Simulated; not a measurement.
**Stack of 1T-SnS2 under CrSi2As4, upper layer turned by 180° in a perpendicular field**

Wanted: the out-of-plane response of the stack of 1T-SnS2 under CrSi2As4, upper layer turned by 180°. A positive field points along +c.

Calculated with an electronic-structure code; plane-wave DFT, PBE+U-D3(BJ), built-in PAW.

## Step 1: The structure

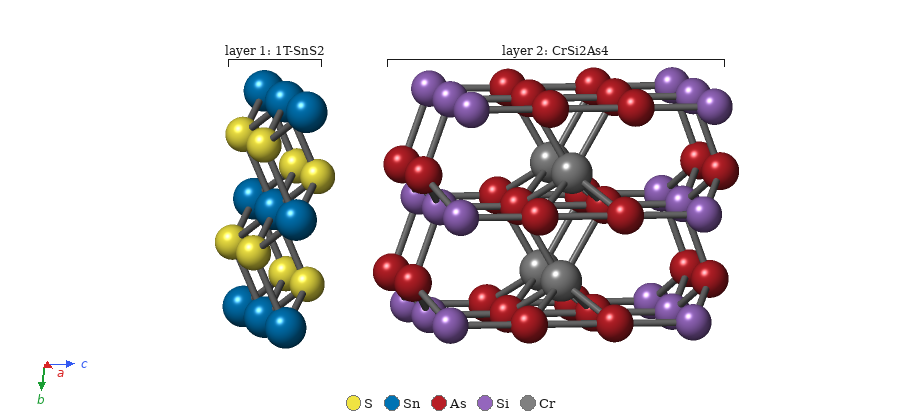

The cell as given, from the side, with the c axis across the page (sulfur yellow, tin blue, arsenic red, silicon purple, chromium grey). 2×2×1 cells are drawn. Some periodic images of atoms are drawn too.

The cell holds 10 atoms: 2 S, 1 Sn, 4 As, 2 Si and 1 Cr. Cell: a = 3.665 Å, b = 3.665 Å, c = 57.423 Å, α = 90.0°, β = 90.0°, γ = 120.0°. Regions: layer 1: 1T-SnS2, 3 atoms (2 S and 1 Sn); layer 2: CrSi2As4, 7 atoms (4 As, 2 Si and 1 Cr). Vacuum lies along c.

## Step 2: Relaxation

The starting cell is a guess, so the in-plane lattice and the atoms are relaxed first, with the slab cut off from its images along the normal.

input.yaml

```yaml
crystal:
  lattice:
    - [3.665, 0.0, 0.0]
    - [-1.8325, 3.1739831049, 0.0]
    - [0.0, 0.0, 57.4231066259]
  atoms:
    - { symbol: S, position: [0.6666666667, 0.3333333333, 0.3848624935] }
    - { symbol: Sn, position: [0.0, 0.0, 0.4006676889] }
    - { symbol: S, position: [0.3333333333, 0.6666666667, 0.4164728843] }
    - { symbol: As, position: [0.3333333333, 0.6666666667, 0.4687166617] }
    - { symbol: Si, position: [0.0, 0.0, 0.4819860784] }
    - { symbol: As, position: [0.0, 0.0, 0.5208206196] }
    - { symbol: Cr, position: [0.3333333333, 0.6666666667, 0.5419270841], spin: 1.0 }
    - { symbol: As, position: [0.0, 0.0, 0.5630335486] }
    - { symbol: Si, position: [0.0, 0.0, 0.6018680898] }
    - { symbol: As, position: [0.3333333333, 0.6666666667, 0.6151375065] }
  periodic: [true, true, false]
magnetization:
  spin_polarized: true
kpoints:
  mp_grid: { grid: [12, 12, 1] }
hamiltonian:
  xc: pbe
  dispersion: d3bj
  hubbard: { sites: [{ species: Cr, l: d, u_eff: 2.0 }] }
scf:
  occupations: { method: fermi_dirac, width: 0.05 }
  convergence: { dr2_threshold: 1.0e-09 }
relax:
  f_tol: 0.004
  max_steps: 90
  cell: {}
output:
  write_potential: true
  write_density: true
  volumetric_format: npy
```

The run is started by

```console
$ dft run input.yaml --threads 4 --pin off --max-ram 12288MiB --backend cpu --events-out ev --progress --plain --runs-dir out
```

Numbers of over 12 decimals in the logs are rounded to 6 here.

Output:

```text
Warning: relax.cell: scf.convergence.dr2_threshold = 1e-9 eV is looser than the 1.85421191575e-10 eV advised for a relaxation that steers and ends on the stress (1e-10 eV for each atom of the cell: 10, times the square of relax.cell.stress_2d_tol = 0.05 N/m over 23.2 Å (the atoms' height at the walk's start and 5 Å past either face), 2.153e-2 GPa, over a crystal's default 0.05). What an SCF threshold leaves in a stress goes as its square root, and in the free energy as the threshold itself, and one threshold admits the most on a small cell: [figures from the program's tests cut] Set scf.convergence.dr2_threshold to 1.85421191575e-10 eV or tighter. [rest of the remark cut]
S: projections on atomic orbitals take those of the free atom [Ne] 3s2 3p4, of charge +0.00 (hamiltonian.pseudopotentials.projection_atoms); the dataset's partial waves leave at most 1.6e-7 of an orbital's norm unspanned inside its sphere
Sn: projections on atomic orbitals take those of the free atom [Kr] 4d10 5s2 5p2, of charge +0.00 (hamiltonian.pseudopotentials.projection_atoms); the dataset's partial waves leave at most 5.0e-6 of an orbital's norm unspanned inside its sphere
As: projections on atomic orbitals take those of the free atom [Ar] 3d10 4s2 4p3, of charge +0.00 (hamiltonian.pseudopotentials.projection_atoms); the dataset's partial waves leave at most 1.7e-6 of an orbital's norm unspanned inside its sphere
Si: projections on atomic orbitals take those of the free atom [Ne] 3s2 3p2, of charge +0.00 (hamiltonian.pseudopotentials.projection_atoms); the dataset's partial waves leave at most 6.1e-8 of an orbital's norm unspanned inside its sphere
Cr: projections on atomic orbitals take those of the free atom [Ne] 3s2 3p6 3d5 4s1, of charge +0.00 (hamiltonian.pseudopotentials.projection_atoms); the dataset's partial waves leave at most 7.0e-7 of an orbital's norm unspanned inside its sphere
Engine: dft, x86_64-unknown-linux-gnu
Pseudopotentials: kind: paw
Pseudopotential: S, paw, valence charge 6, recommended cutoff 420 eV (normal), S.paw
Pseudopotential: Sn, paw, valence charge 14, recommended cutoff 420 eV (normal), Sn.paw
Pseudopotential: As, paw, valence charge 15, recommended cutoff 420 eV (normal), As.paw
Pseudopotential: Si, paw, valence charge 4, recommended cutoff 420 eV (normal), Si.paw
Pseudopotential: Cr, paw, valence charge 14, recommended cutoff 420 eV (normal), Cr.paw
Functional definition: PBE
  parameter kappa = 0.804
  parameter beta = 0.066725
  exchange = pbe_x(kappa = kappa, mu = beta*pi^2/3)
  correlation = pbe_c(beta = beta)
Crystal: 10 atoms, lattice volume = 667.983 Å³
Basis set: ecut = 420 eV, 13007 PW (Γ), exchange–correlation on 50×50×768 points (8 copies of the dense FFT grid, shifted against one another)
Bands: 66, of which v1, the nominal top of the filled ones, is band 54 counted from 1 (53 counted from 0)
Symmetry: 6 space group operations
Space group: P3m1 (ITA 156), of the structure as read, at distance tolerance 8.7e-5 Å
Magnetic group: BNS 156.49 (UNI 1279), of the structure as read, at distance tolerance 8.7e-5 Å
k-points: 19 of 144 (time reversal used)
Non-local potential: S, projectors of the file, l = 0: 2, l = 1: 2, l = 2: 2
Non-local potential: Sn, projectors of the file, l = 0: 2, l = 1: 2, l = 2: 2, l = 3: 2
Non-local potential: As, projectors of the file, l = 0: 2, l = 1: 2, l = 2: 3, l = 3: 1
Non-local potential: Si, projectors of the file, l = 0: 2, l = 1: 2, l = 2: 2
Non-local potential: Cr, projectors of the file, l = 0: 3, l = 1: 2, l = 2: 3, l = 3: 1
PAW form: soft (Blöchl's): semilocal exchange-correlation on the pseudo side does not see the compensation charge
PAW one-centre angular grid: S, 110 points (default); XC on 64 Gauss nodes
PAW one-centre angular grid: Sn, 590 points (default); XC on 64 Gauss nodes
PAW one-centre angular grid: As, 590 points (default); XC on 64 Gauss nodes
PAW one-centre angular grid: Si, 110 points (default); XC on 64 Gauss nodes
PAW one-centre angular grid: Cr, 590 points (default); XC on 64 Gauss nodes
Initial density: superposition of atomic densities (neutral atoms: chi_scale 0, normalization atom)
Starting moments: Σ|m| = 1 μB on 1 of 10 sites
Initial wavefunctions: pseudopotential atomic-orbital guess
Functional: x = pbe(κ = 0.804, μ = 0.219515), c = pbe(β = 0.066725)
SCF iter   1: F=—  HF=-31901.905700 eV  |F-HF|=—  |Δ(HF+E_count)|=         —  Δρ=2.96e-2 (↑2.96e-2 ↓2.70e-2)  dr2=2.70e1  dr2_m=3.08e-2  M=0.690 μB ∫|m|=1.028 μB  β_m=0.30  ethr=3.10e-3  ⟨swp⟩=17.8  Hψ=16999  notcnv=0  defer=13
preconditioner: auto → none  [metal: Δε(μ)=0.067 eV  Ē_g=9.385 eV  σ=0.050 eV  W_gap=0.29  n_scr=78 (ndim 8)  ℏωp=10.2 eV  f_vac=0.703  D(μ)=4.01/eV (n_scr^D=18)  sad-step TF]
SCF iter   2: F=—  HF=-31901.029604 eV  |F-HF|=—  |Δ(HF+E_count)|=   8.76e-1  Δρ=3.42e-2 (↑3.42e-2 ↓2.59e-2)  dr2=7.57e1  dr2_m=1.38e-1  M=1.061 μB ∫|m|=1.277 μB  β_m=1.00  ethr=3.10e-3  ⟨swp⟩=5.0  Hψ=6483  notcnv=0  defer=136
SCF iter   3: F=—  HF=-31942.598501 eV  |F-HF|=—  |Δ(HF+E_count)|=    4.16e1  Δρ=6.68e-2 (↑6.68e-2 ↓4.80e-2)  dr2=7.36e3  dr2_m=8.40e-1  M=0.210 μB ∫|m|=0.229 μB  β_m=0.30  ethr=3.10e-3  ⟨swp⟩=16.2  Hψ=16178  notcnv=0  defer=270
SCF iter   4: F=—  HF=-31915.632180 eV  |F-HF|=—  |Δ(HF+E_count)|=    2.70e1  Δρ=3.38e-2 (↑3.38e-2 ↓3.26e-2)  dr2=2.12e3  dr2_m=1.31e-2  M=0.762 μB ∫|m|=0.951 μB  β_m=0.30  ethr=3.10e-3  ⟨swp⟩=13.6  Hψ=15062  notcnv=1  defer=157
SCF iter   5: F=—  HF=-31904.358825 eV  |F-HF|=—  |Δ(HF+E_count)|=    1.13e1  Δρ=1.57e-2 (↑1.57e-2 ↓1.36e-2)  dr2=2.27e2  dr2_m=2.76e-1  M=1.248 μB ∫|m|=1.425 μB  β_m=1.00  ethr=3.10e-3  ⟨swp⟩=12.5  Hψ=11772  notcnv=0  defer=161
SCF iter   6: F=—  HF=-31899.735935 eV  |F-HF|=—  |Δ(HF+E_count)|=    4.62e0  Δρ=8.38e-3 (↑7.54e-3 ↓8.38e-3)  dr2=1.18e1  dr2_m=2.72e-2  M=1.224 μB ∫|m|=1.666 μB  β_m=1.00  ethr=3.10e-3  ⟨swp⟩=9.4  Hψ=7827  notcnv=0  defer=145
SCF iter   7: F=—  HF=-31899.238431 eV  |F-HF|=—  |Δ(HF+E_count)|=   4.98e-1  Δρ=9.50e-3 (↑9.50e-3 ↓5.21e-3)  dr2=3.05e0  dr2_m=1.90e-1  M=1.725 μB ∫|m|=2.111 μB  β_m=1.00  ethr=3.10e-3  ⟨swp⟩=6.3  Hψ=4980  notcnv=0  defer=147
SCF iter   8: F=—  HF=-31899.273891 eV  |F-HF|=—  |Δ(HF+E_count)|=   3.55e-2  Δρ=8.76e-3 (↑8.76e-3 ↓4.01e-3)  dr2=2.67e0  dr2_m=1.58e-1  M=2.166 μB ∫|m|=2.541 μB  β_m=1.00  ethr=2.83e-3  ⟨swp⟩=3.0  Hψ=3332  notcnv=0  defer=140
[...]
SCF iter  35: F=—  HF=-31905.305845 eV  |F-HF|=—  |Δ(HF+E_count)|=   1.35e-8  Δρ=4.88e-7 (↑4.35e-7 ↓4.88e-7)  dr2=6.94e-9  dr2_m=7.74e-10  M=2.212 μB ∫|m|=3.864 μB  β_m=0.23  ethr=9.83e-11  ⟨swp⟩=2.6  Hψ=3118  notcnv=0  defer=141
SCF iter  36: F=—  HF=-31905.305845 eV  |F-HF|=—  |Δ(HF+E_count)|=  8.44e-10  Δρ=2.97e-7 (↑2.97e-7 ↓2.61e-7)  dr2=6.49e-9  dr2_m=3.13e-10  M=2.212 μB ∫|m|=3.864 μB  β_m=0.24  ethr=6.42e-12  ⟨swp⟩=3.1  Hψ=3888  notcnv=0  defer=141
SCF iter  37: F=—  HF=-31905.305845 eV  |F-HF|=—  |Δ(HF+E_count)|=   2.15e-9  Δρ=1.59e-7 (↑1.59e-7 ↓1.51e-7)  dr2=1.73e-9  dr2_m=1.07e-10  M=2.212 μB ∫|m|=3.864 μB  β_m=0.21  ethr=6.01e-12  ⟨swp⟩=2.5  Hψ=3073  notcnv=0  defer=141
iter 38 met the thresholds in force, and the SCF goes on: an eigenvalue changes by 0.10 meV, over its tolerance of 0.06 meV (output.eigenvalues, Limitations)
SCF iter  38: F=-31905.305845 eV  HF=-31905.305845 eV  |F-HF|=5.09e-10  |Δ(HF+E_count)|=   1.16e-9  Δρ=1.09e-7 (↑1.06e-7 ↓1.09e-7)  dr2=1.95e-10  dr2_m=5.59e-11  M=2.212 μB ∫|m|=3.864 μB  β_m=0.23  ethr=1.00e-12  ⟨swp⟩=3.0  Hψ=5116  notcnv=0
iter 39 met the thresholds in force, and the SCF goes on: an eigenvalue changes by 0.11 meV, over its tolerance of 0.06 meV (output.eigenvalues, Limitations)
SCF iter  39: F=-31905.305845 eV  HF=-31905.305845 eV  |F-HF|=9.46e-11  |Δ(HF+E_count)|=  1.82e-10  Δρ=9.89e-8 (↑9.89e-8 ↓7.21e-8)  dr2=1.28e-10  dr2_m=3.75e-11  M=2.212 μB ∫|m|=3.864 μB  β_m=1.00  ethr=1.00e-12  ⟨swp⟩=1.7  Hψ=5404  notcnv=0
Mixer restart at iter 39: flushing history
SCF iter  40: F=-31905.305845 eV  HF=-31905.305845 eV  |F-HF|=4.09e-8  |Δ(HF+E_count)|=   1.46e-9  Δρ=4.67e-7 (↑4.67e-7 ↓2.36e-7)  dr2=4.04e-8  dr2_m=1.09e-10  M=2.212 μB ∫|m|=3.864 μB  β_m=1.00  ethr=1.00e-12  ⟨swp⟩=3.0  Hψ=3870  notcnv=0  defer=141  κ⁻¹=1.0e0(r=1)
SCF iter  41: F=-31905.305845 eV  HF=-31905.305845 eV  |F-HF|=1.18e-8  |Δ(HF+E_count)|=   1.40e-9  Δρ=9.30e-8 (↑9.30e-8 ↓7.97e-8)  dr2=1.19e-8  dr2_m=5.53e-12  M=2.212 μB ∫|m|=3.864 μB  β_m=1.00  ethr=1.00e-12  ⟨swp⟩=2.8  Hψ=3449  notcnv=0  defer=141  κ⁻¹=2.6e-2(r=2)
SCF iter  42: F=-31905.305845 eV  HF=-31905.305845 eV  |F-HF|=4.07e-10  |Δ(HF+E_count)|=  1.75e-10  Δρ=4.55e-8 (↑4.55e-8 ↓3.79e-8)  dr2=6.30e-10  dr2_m=4.92e-12  M=2.212 μB ∫|m|=3.864 μB  ethr=1.00e-12  ⟨swp⟩=1.7  Hψ=6229  notcnv=0
WARN: dispersion: an atom stands within reach of a switch of its C6 between two reference coordination numbers of its element: through that C6 alone, e_disp changes by 0.025 eV or more while the distances to its neighbours run over a stretch of 0.05 Å that contains this geometry (sites counted from 0 in the run's list of atoms or, in a supercell that it derives, in that cell's: here a list of 10) — site 6 (Cr): coordination number 6.061 (about 5.90 to 6.22 with every neighbour 0.05 Å farther or nearer), switch near 6.223 between the references 1.827 (weight 1.00) and 10.619 (weight 0.00), e_disp changing by some 0.10 eV. [rest of the remark cut]
SCF 1 converged in 42 iterations: F = -31905.305845 eV  dr2 = 6.30e-10
a single-point calculation of the run's input, under the relaxation's own `scf.mixing.negative_modes` where the relaxation goes by `scf.lower_state_search: light` itself or types `scf.max_iter`, was made at the relaxed geometry, from the atoms, in 42 SCF iterations in all. It converged +0.0 meV from the relaxation's final energy, with moments (0.00, 0.00, 0.00, -0.02, 0.00, -0.19, 2.72, -0.19, 0.00, -0.02 Bohr magnetons, atom by atom), which does not count as lower, and the relaxation's result stands. No further magnetic order was relaxed to its end, and one can end lower (see `relax.adjacent_minimum`).
SCF converged after 8 iterations
Magnetization: 2.2121 μB (55.1061 up, 52.8939 down)
Absolute magnetization: 3.8497 μB (∫|ρ↑−ρ↓|, with the PAW one-centre terms)
Spin contamination: 0.4931 ħ² per cell (⟨S²⟩ above its minimum at these occupations)
Per-site moments (μB) at R_I (Å): [(-0.000382846, 1.062288), (-1.4575090268524606e-5, 1.062288), (-0.0010106, 1.063135), (-0.020504, 0.978235), (0.00192567, 0.967993), (-0.192562, 0.967993), (2.718225, 1.042722), (-0.192130, 0.967753), (0.00180928, 0.967753), (-0.019680, 0.978566)]
Free energy (F): -31905.305845 eV
Harris-Foulkes:  -31905.305845 eV  (|F-HF|=1.24e-10)
Internal energy: -31905.292345 eV  (E = F + TS)
E sigma→0 (E₀):  -31905.299095 eV
Entropy (-TS):   -0.013500 eV (-1.350 meV/atom)
Fermi energy:    -5.088557 eV
--- Per-component energies (eV) ---
  E_band       = -2845.963443
  E_kinetic    = 1237.629187
  E_local      = -787668.213257  (includes V_loc(G=0)·N_el)
  E_nonlocal   = -2521.031640
  E_hartree    = 393329.924335
  E_xc         = -1141.311870
  E_vxc        = -856.823353  (∫ρ·V_xc dr)
  E_hubbard    = 1.410570  (on-site DFT+U / exact-exchange correction)
  E_vhub       = -2.166722  (the Hubbard potential's part of the band-sum identity)
  E_paw        = -14907.378767  (= ΣΔE_a)
  E_vpaw       = 304.797909  (= ΣTr[D̂ρ^β])
  E_aug_tail   = 0.000445  (compensation charges beyond the density's cutoff)
  E_ewald      = 379767.036299
  E_disp       = -3.357648  (pairwise vdW)
  E_smearing   = -0.013500  (= −TS)
  E_closure    = -0.000000  (closes the sum)
  Σ components = -31905.305845   (vs F -31905.305845, Δ=0.00e0)
--- Forces (eV/Å), atoms counted from 1 ---
  atom   1  S      0.00000000    -0.00000000     0.00043756
  atom   2  Sn     0.00000000     0.00000000     0.00065387
  atom   3  S      0.00000000     0.00000000     0.00018632
  atom   4  As     0.00000000     0.00000000    -0.00035963
  atom   5  Si     0.00000000     0.00000000     0.00011334
  atom   6  As     0.00000000     0.00000000    -0.00040847
  atom   7  Cr     0.00000000     0.00000000    -0.00015644
  atom   8  As     0.00000000     0.00000000    -0.00019328
  atom   9  Si    -0.00000000     0.00000000    -0.00012754
  atom  10  As     0.00000000     0.00000000    -0.00014571
  max |Σ_I F_I| component: 9.33e-9 eV/Å
--- 2D stress c σ (N/m, compression-positive) ---
       -0.037198       0.000000      -0.000000
        0.000000      -0.037198       0.000000
       -0.000000       0.000000      -0.000000
  P = ½ c Tr σ = -0.0372 N/m
--- Band table (eV; the first three rows and the last of 38) ---
  k-point 0 ↑: bands = [... 50 lower, -5.7679, -5.7679, -5.7452, -5.7452, -4.0033, -2.8527, -2.8527, -2.7806, ... 8 higher]
  k-point 1 ↑: bands = [... 50 lower, -6.4242, -5.9600, -5.9300, -5.7837, -3.7314, -3.3231, -3.0504, -2.9617, ... 8 higher]
  k-point 2 ↑: bands = [... 50 lower, -6.5732, -6.3868, -6.3286, -5.8380, -4.1526, -3.6845, -3.5197, -3.3444, ... 8 higher]
  k-point 18 ↓: bands = [... 50 lower, -7.3152, -6.6026, -6.0040, -3.9823, -3.1453, -3.1123, -3.1014, -2.5887, ... 8 higher]
  the weakly bound empty levels are not read free of the cell's end (hubbard_term)
--- Relaxed structure (13 steps of the walk, 13 accepted, 1 SCFs on fresh bases) ---
  F+E_penalty+E_count = -31905.30584491 eV   max|allowed force component| = 6.539e-4 eV/Å   (the final SCF, on the basis selected at the relaxed cell)
  cell:  # Å, volume = 656.2532 Å³
    - [3.632679, 0, 0]
    - [-1.816340, 3.145992, 0]
    - [0, 0, 57.4231066259]
  atoms:
    - { symbol: S, position: [0.666667, 0.333333, 0.351073] }
    - { symbol: Sn, position: [-5.47473288455823e-17, -3.145631903018445e-17, 0.377096] }
    - { symbol: S, position: [0.333333, 0.666667, 0.403181] }
    - { symbol: As, position: [0.333333, 0.666667, 0.467294] }
    - { symbol: Si, position: [1.8035801033072542e-18, -3.145631903018445e-17, 0.486569] }
    - { symbol: As, position: [5.883812042788675e-18, -3.145631903018445e-17, 0.527435] }
    - { symbol: Cr, position: [0.333333, 0.666667, 0.552028] }
    - { symbol: As, position: [1.984868579086283e-17, -3.145631903018445e-17, 0.576600] }
    - { symbol: Si, position: [2.3908631761380166e-17, -3.145631903018445e-17, 0.617456] }
    - { symbol: As, position: [0.333333, 0.666667, 0.636762] }
```

It took 20 min on 4 threads of Intel Xeon Platinum 8488C (Sapphire Rapids), shared host; peak memory 2.6 GiB; 79 min of CPU time.

Step by step:

| step | energy less that of the first step (eV) | largest force component (eV/Å) | volume (Å³) |
| --- | --- | --- | --- |
| 1 | 0.0000 | 6.4909 | 667.98 |
| 2 | -2.7342 | 3.7423 | 690.18 |
| 3 | -3.7823 | 2.3609 | 691.10 |
| 4 | -4.4304 | 1.8011 | 688.82 |
| 5 | -4.8944 | 0.9504 | 687.09 |
| 6 | -5.3198 | 0.9965 | 681.39 |
| 7 | -5.6326 | 0.4786 | 672.98 |
| 8 | -5.8625 | 0.2808 | 665.85 |
| 9 | -5.9899 | 0.1323 | 661.09 |
| 10 | -6.0441 | 0.0569 | 657.91 |
| 11 | -6.0514 | 0.2112 | 656.08 |
| 12 | -6.0543 | 0.0059 | 656.10 |
| 13 | -6.0544 | 0.0007 | 656.25 |
| 14* | -6.0537 | 0.0007 | 656.25 |
| 14* | -6.0537 | 0.0007 | 656.25 |

Relaxation steps marked * repeat the geometry before them on a plane-wave basis chosen anew for their cell, so energy and pressure can jump there.

Forces are held to the 6 operations that the run works with; a distortion that breaks them can't arise in this run.

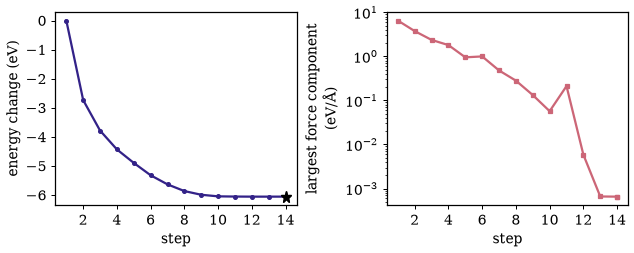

Energy and largest force along the relaxation. Stars mark steps on a basis chosen anew.

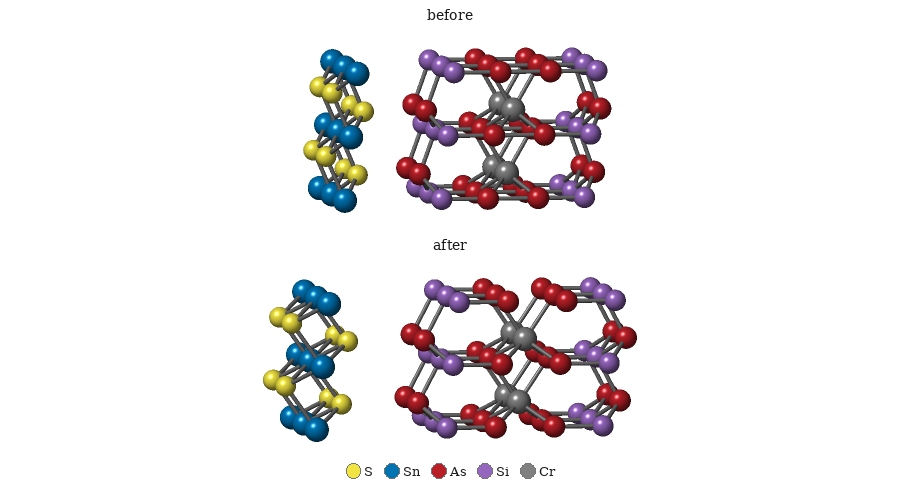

Before and after, at one scale.

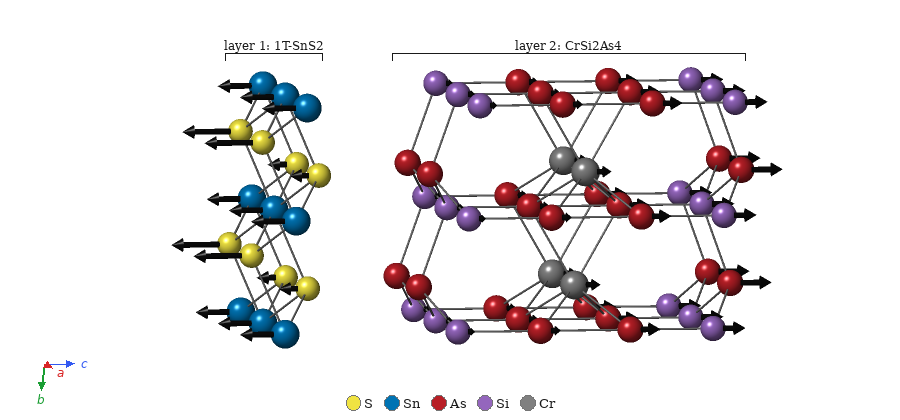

Displacements in the relaxation, scaled, measured against the changing cell; the longest in the cell stands for 1.94 Å. 2×2×1 cells are drawn. Some periodic images of atoms are drawn too.

| cell as run | before | after | change |
| --- | --- | --- | --- |
| a (Å) | 3.665 | 3.633 | -0.9 % |
| b (Å) | 3.665 | 3.633 | -0.9 % |

The atoms that moved most (Å, along periodic axes as changes of fractional coordinates times the final cell, across vacuum about the mean position):

| atom | dx | dy | dz | length |
| --- | --- | --- | --- | --- |
| S1 | 0.000 | 0.000 | -1.940 | 1.940 |
| Sn2 | 0.000 | 0.000 | -1.354 | 1.354 |
| As10 | 0.000 | 0.000 | 1.242 | 1.242 |
| Si9 | 0.000 | 0.000 | 0.895 | 0.895 |
| As8 | 0.000 | 0.000 | 0.779 | 0.779 |
| S3 | 0.000 | 0.000 | -0.763 | 0.763 |
| Cr7 | 0.000 | 0.000 | 0.580 | 0.580 |
| As6 | 0.000 | 0.000 | 0.380 | 0.380 |

Final coordinates:

```cif
data_structure
_symmetry_space_group_name_H-M 'P 1'
_symmetry_Int_Tables_number 1
_cell_length_a 3.6327
_cell_length_b 3.6327
_cell_length_c 57.4231
_cell_angle_alpha 90.000
_cell_angle_beta 90.000
_cell_angle_gamma 120.000
_cell_volume 656.25
loop_
_atom_site_label
_atom_site_type_symbol
_atom_site_fract_x
_atom_site_fract_y
_atom_site_fract_z
_atom_site_occupancy
S1 S 0.66667 0.33333 0.35107 1
Sn2 Sn 0.00000 0.00000 0.37710 1
S3 S 0.33333 0.66667 0.40318 1
As4 As 0.33333 0.66667 0.46729 1
Si5 Si 0.00000 0.00000 0.48657 1
As6 As 0.00000 0.00000 0.52743 1
Cr7 Cr 0.33333 0.66667 0.55203 1
As8 As 0.00000 0.00000 0.57660 1
Si9 Si 0.00000 0.00000 0.61746 1
As10 As 0.33333 0.66667 0.63676 1
```

This step gave:

- energy at zero smearing: -31905.2991 eV
- total moment: 2.212 μB

(Part 1 of 4 ends here.)

[Logs are printed without paths, hosts, clocks, repeated set-up lines and the standing remarks that a program may print on its own settings, such as how far it seeks lower states.]

[Hosts, paths, dates, database ids (printed as entryN), source tags and the programs' standing remarks are cut or masked in the printed files.]

[Maps of the electrostatic potential energy from the program leave out the sawtooth potential of an applied field or a dipole correction, so their vacuum need not be flat; planar profiles and work functions include it.]
